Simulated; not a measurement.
ZrCl$_{3}$F: frequency calculation

The run: frequency calculation of ZrCl$_{3}$F. Method and program: RHF/def2-SVPD.

Figures and captions count atoms from 1; the log counts them from 0 in places.

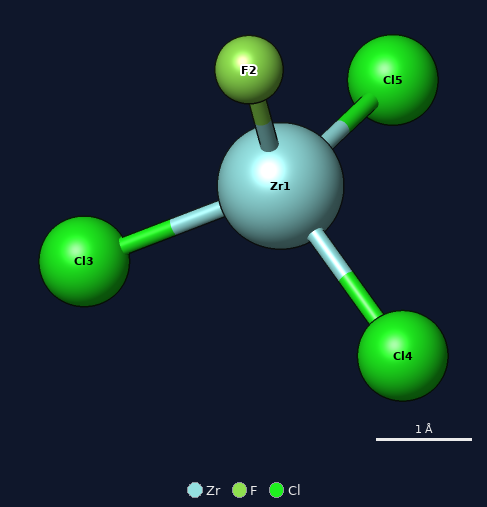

Fig. 1: The structure as given in the input (ball-and-stick view, seen at a tilt; atoms are numbered from 1 in the order of the input). Sticks mark near contacts.

## The input
```yaml
crystal:
  periodic: [false, false, false]
  atoms:
    - { symbol: Zr, position_ang: [0.000471, -0.000573, 0.075641] }
    - { symbol: F, position_ang: [0.01225, -0.014928, 1.965566] }
    - { symbol: Cl, position_ang: [2.231639, 0.011036, -0.694293] }
    - { symbol: Cl, position_ang: [-1.127169, 1.938547, -0.658719] }
    - { symbol: Cl, position_ang: [-1.117192, -1.934073, -0.688196] }
basis:
  gaussian: { orbitals: def2-SVPD }
hamiltonian:
  xc: hf
phonons: {}
```

Machine: 1 thread of Arm Neoverse N1, 98 GiB of memory available, shared host.

Command:
```bash
dft run input.yaml --threads 1 --pin off --max-ram 2560MiB --backend cpu --events-out ev --progress --plain --runs-dir out
```

## The program's output
```
Engine: dft, aarch64-unknown-linux-gnu
Functional definition: HF
  exchange = exact_x
  correlation = 0
1375 factors; integrals over basis functions are off by at most 3.9e-4 eV
mean field evaluation 1: about -41474.3478 eV, gradient 4.2e1 eV
mean field evaluation 2: about -41474.4292 eV, gradient 4.2e1 eV
mean field evaluation 4: about -41478.7047 eV, gradient 1.9e0 eV
mean field evaluation 8: about -41478.7389 eV, gradient 7.9e-2 eV
mean field -41478.73898556 eV, -1524.3155424204 hartree, gradient 2.9e-5 eV, S^2 0.000000; 0 other end points of the search recorded, 0 dependent functions left out
the calculation of the forces begins
reference -41478.73898556 eV, -1524.3155424204 hartree; 36, 36 occupied and 102, 102 virtual orbitals, 1375 factors
these checks for a lower state are left out or cut short: stability, starts, cluster_reference, orbital_swaps, neighbouring_geometries, increment
1375 factors; integrals over basis functions are off by at most 3.9e-4 eV
mean field evaluation 16: about -41478.7367 eV, gradient 9.6e-1 eV
mean field -41478.73890988 eV, -1524.3155396390 hartree, gradient 3.0e-6 eV, S^2 0.000000; 0 other end points of the search recorded, 0 dependent functions left out
[... from here on the field's lines of each further geometry are left out, up to the last ...]
the calculation of the forces begins
reference -41478.73898102 eV, -1524.3155422534 hartree; 36, 36 occupied and 102, 102 virtual orbitals, 1375 factors
these checks for a lower state are left out or cut short: stability, starts, cluster_reference, orbital_swaps, neighbouring_geometries, increment
1375 factors; integrals over basis functions are off by at most 3.9e-4 eV
mean field -41478.73898098 eV, -1524.3155422519 hartree, gradient 3.0e-6 eV, S^2 0.000000; 0 other end points of the search recorded, 0 dependent functions left out
the calculation of the forces begins
reference -41478.73898098 eV, -1524.3155422519 hartree; 36, 36 occupied and 102, 102 virtual orbitals, 1375 factors
Total energy: -41478.73898556 eV, -1524.3155424204 hartree
Atom 0 at     0.000471    -0.000573     0.075641 Å, force     0.000006     0.000011    -0.000049 eV/Å
Atom 1 at     0.012250    -0.014928     1.965566 Å, force    -0.000000    -0.000001     0.000021 eV/Å
Atom 2 at     2.231639     0.011036    -0.694293 Å, force    -0.000054    -0.000001     0.000011 eV/Å
Atom 3 at    -1.127169     1.938547    -0.658719 Å, force     0.000027    -0.000047     0.000010 eV/Å
Atom 4 at    -1.117192    -1.934073    -0.688196 Å, force     0.000022     0.000038     0.000007 eV/Å
Dipole moment:    -0.000057     0.000068    -0.009061 e Å
Vibrations: 102.48 102.48 115.52 151.99 151.99 386.20 420.49 420.49 708.64 cm⁻¹, zero-point energy 0.158717 eV
```

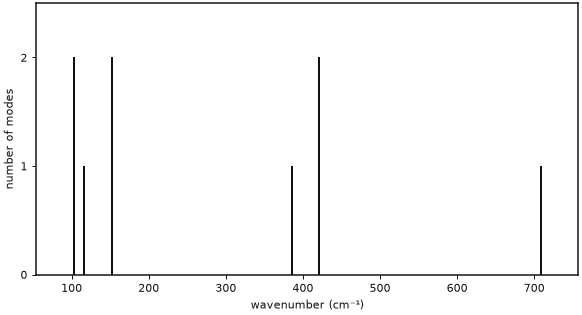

Fig. 2: Harmonic vibrational wavenumbers from the force constants; neighbouring modes closer than 3 cm⁻¹ are counted in one stick. 9 modes from 102 to 709 cm⁻¹, none imaginary.

## Results in brief

- outcome: converged
- total energy: −41478.7390 eV
- mean-field energy: −41478.7390 eV
- largest force (length of the vector): under 0.001 eV/Å
- wall time: 2.5 min
- peak memory: 0.35 GiB
